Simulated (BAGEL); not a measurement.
# CH2GeN− (SMILES N#[C][GeH2-]) at HF/STO-3G (density fitting with qzvpp-jkfit)

Aim: the vertical ionisation energy of CH2GeN− at HF/STO-3G (density fitting with qzvpp-jkfit), from 2 runs. 

The calculation is run with BAGEL 1.2.2.

3 further runs of the same task are left out: 3 that didn't finish.

## (1) The molecule

The species is CH2GeN− (5 atoms), meant as a singlet with charge -1. SMILES: `N#[C][GeH2-]`. Geometry: a GFN2-xTB relaxation, a rough one for these elements and not checked as a minimum.

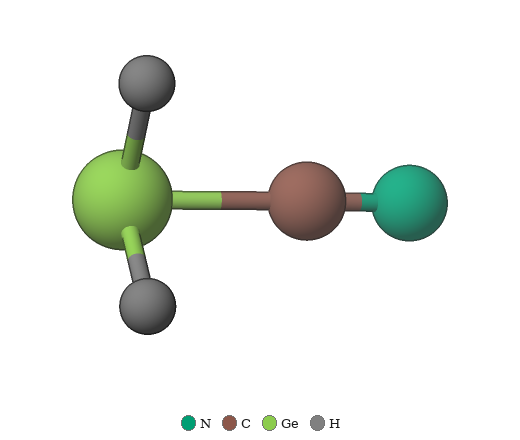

Viewed from a chosen angle; nitrogen teal, carbon brown, germanium green, hydrogen grey.

## (2) The energy at HF/STO-3G (density fitting with qzvpp-jkfit)

Contents of calc.json:

```json
{ "bagel": [

{
  "title": "molecule",
  "basis": "sto-3g",
  "df_basis": "qzvpp-jkfit",
  "angstrom": true,
  "geometry": [
    { "atom": "N", "xyz": [       1.312220,      -1.146800,       1.308460 ] },
    { "atom": "C", "xyz": [       0.698540,      -0.577140,       0.507840 ] },
    { "atom": "Ge", "xyz": [      -0.115330,       0.254410,      -1.086220 ] },
    { "atom": "H", "xyz": [      -1.622730,      -0.214430,      -0.512130 ] },
    { "atom": "H", "xyz": [      -0.272690,       1.683960,      -0.217940 ] }
  ]
},

{ "title": "hf", "charge": -1 },

{ "title": "print", "file": "orbitals.molden", "orbitals": true }

]}
```

Launch:

```bash
BAGEL_NUM_THREADS=1 BAGEL calc.json > calc.out
```

Log:

```text
* using 1 threads per process

  ===============================================================
  ===============================================================

  *** Geometry ***

  { "atom" : "N", "xyz" : [      2.479736,     -2.167138,      2.472631 ] },
  { "atom" : "C", "xyz" : [      1.320049,     -1.090637,      0.959679 ] },
  { "atom" : "Ge", "xyz" : [     -0.217942,      0.480765,     -2.052658 ] },
  { "atom" : "H", "xyz" : [     -3.066515,     -0.405214,     -0.967785 ] },
  { "atom" : "H", "xyz" : [     -0.515309,      3.182223,     -0.411847 ] },

  Number of auxiliary basis functions:      454

  Since a DF basis is specified, we compute 2- and 3-index integrals:
    o Being stored without compression. Storage requirement is 0.003 GB

  Number of basis functions:       30
  Number of electrons      :       47

    * METHOD: MOLECULE                             0.13

  *** RHF ***

  === Nuclear Repulsion ===
   133.5880538566

      * DIIS with orbital gradients will be used.

  === RHF iteration (sto-3g) ===
      0      -2143.83130557          0.01773823           0.02
      1      -2143.85458038          0.01635915           0.02
      2      -2143.90129103          0.00114934           0.02
      3      -2143.90215861          0.00019386           0.02
      4      -2143.90218004          0.00003963           0.02
      5      -2143.90218118          0.00001141           0.02
      6      -2143.90218127          0.00000556           0.02
      7      -2143.90218130          0.00000183           0.02
      8      -2143.90218130          0.00000045           0.02
      9      -2143.90218130          0.00000017           0.02
     10      -2143.90218130          0.00000008           0.02
     11      -2143.90218130          0.00000002           0.02
     12      -2143.90218130          0.00000001           0.02
    * SCF iteration converged.

    * Permanent dipole moment:
           (    0.227629,    -0.293654,     0.809974) a.u.

    * METHOD: HF                                   0.36

    * METHOD: PRINT                                0.00

  ===============================================================
```

Wall time 0.66 s (1 thread of Arm Neoverse V2, shared host).

## (3) Doublet neutral CH2GeN, same level

Contents of input.json:

```json
{ "bagel": [

{
  "title": "molecule",
  "basis": "sto-3g",
  "df_basis": "qzvpp-jkfit",
  "angstrom": true,
  "geometry": [
    { "atom": "N", "xyz": [       1.312220,      -1.146800,       1.308460 ] },
    { "atom": "C", "xyz": [       0.698540,      -0.577140,       0.507840 ] },
    { "atom": "Ge", "xyz": [      -0.115330,       0.254410,      -1.086220 ] },
    { "atom": "H", "xyz": [      -1.622730,      -0.214430,      -0.512130 ] },
    { "atom": "H", "xyz": [      -0.272690,       1.683960,      -0.217940 ] }
  ]
},

{
  "title": "uhf",
  "nopen": 1
},

{
  "title": "print",
  "file": "orbitals.molden",
  "orbitals": true
}

]}
```

Launch:

```bash
BAGEL_NUM_THREADS=1 BAGEL input.json > input.out
```

Log:

```text
* using 1 threads per process

  ===============================================================
  ===============================================================

  *** Geometry ***

  { "atom" : "N", "xyz" : [      2.479736,     -2.167138,      2.472631 ] },
  { "atom" : "C", "xyz" : [      1.320049,     -1.090637,      0.959679 ] },
  { "atom" : "Ge", "xyz" : [     -0.217942,      0.480765,     -2.052658 ] },
  { "atom" : "H", "xyz" : [     -3.066515,     -0.405214,     -0.967785 ] },
  { "atom" : "H", "xyz" : [     -0.515309,      3.182223,     -0.411847 ] },

  Number of auxiliary basis functions:      454

  Since a DF basis is specified, we compute 2- and 3-index integrals:
    o Being stored without compression. Storage requirement is 0.003 GB

  Number of basis functions:       30
  Number of electrons      :       47

    * METHOD: MOLECULE                             0.13

  *** Open-shell HF ***

  === Nuclear Repulsion ===
   133.5880538566

      * DIIS with orbital gradients will be used.

  === UHF iteration (sto-3g) ===
      0      -2143.83732622          0.04252876           0.04
      1      -2143.87424431          0.03963733           0.04
      2      -2143.88711413          0.03688826           0.04
      3      -2143.94704911          0.00127341           0.04
      4      -2143.94755534          0.00029787           0.04
      5      -2143.94767149          0.00010783           0.04
      6      -2143.94777564          0.00007913           0.04
      7      -2143.94788868          0.00006879           0.04
      8      -2143.94812512          0.00005684           0.04
      9      -2143.94842931          0.00004641           0.04
     10      -2143.94871273          0.00004206           0.04
     11      -2143.94886019          0.00003619           0.04
     12      -2143.94911453          0.00002971           0.04
     13      -2143.94925009          0.00001940           0.04
     14      -2143.94934674          0.00001961           0.04
     15      -2143.94932486          0.00001190           0.04
     16      -2143.94937143          0.00001432           0.04
     17      -2143.94937636          0.00000470           0.04
     18      -2143.94937967          0.00000415           0.04
     19      -2143.94937967          0.00000229           0.04
     20      -2143.94937976          0.00000145           0.04
     21      -2143.94937976          0.00000030           0.04
     22      -2143.94937977          0.00000014           0.04
     23      -2143.94937977          0.00000008           0.04
     24      -2143.94937977          0.00000006           0.04
     25      -2143.94937977          0.00000005           0.04
     26      -2143.94937977          0.00000003           0.04
     27      -2143.94937977          0.00000003           0.04
     28      -2143.94937977          0.00000002           0.04
     29      -2143.94937977          0.00000001           0.04
     30      -2143.94937977          0.00000001           0.04
    * SCF iteration converged.

    * S^2 (UHF) is 0.9070

    * Permanent dipole moment:
           (    0.427546,    -0.576043,     1.699297) a.u.

    * METHOD: UHF                                  1.34

    * METHOD: PRINT                                0.00

  ===============================================================
```

It took 1.6 s on 1 thread of Arm Neoverse V2, shared host.

## (4) What came out

Level: HF/STO-3G (density fitting with qzvpp-jkfit).

```
                                                              quantity           value
                                         singlet CH2GeN−: total energy  -2143.90218 Eh
                                          singlet CH2GeN−: HOMO energy         0.67 eV
                                          singlet CH2GeN−: LUMO energy        16.00 eV
singlet CH2GeN−: HOMO–LUMO gap (to an unbound level, set by the basis)        15.33 eV
                                  doublet neutral CH2GeN: total energy  -2143.94938 Eh
                                 doublet neutral CH2GeN: dipole moment          4.69 D
                                          doublet neutral CH2GeN: ⟨S²⟩           0.907
                   vertical detachment energy (to the doublet neutral)       -1.284 eV
```

In words: The species is unbound against losing an electron at this level, by 1.28 eV (−30 kcal/mol); missing correlation or diffuse functions can give that sign where the real anion is bound. In a minimal basis such a difference can be off by several eV, whatever the method. The HOMO (singlet CH2GeN−) lies at positive energy, 0.67 eV: the electron is unbound at this level or held by a compact basis; values depend on the basis. ⟨S²⟩ (doublet neutral CH2GeN) is 0.91 where a pure doublet has 0.75: the reference is spin-contaminated.
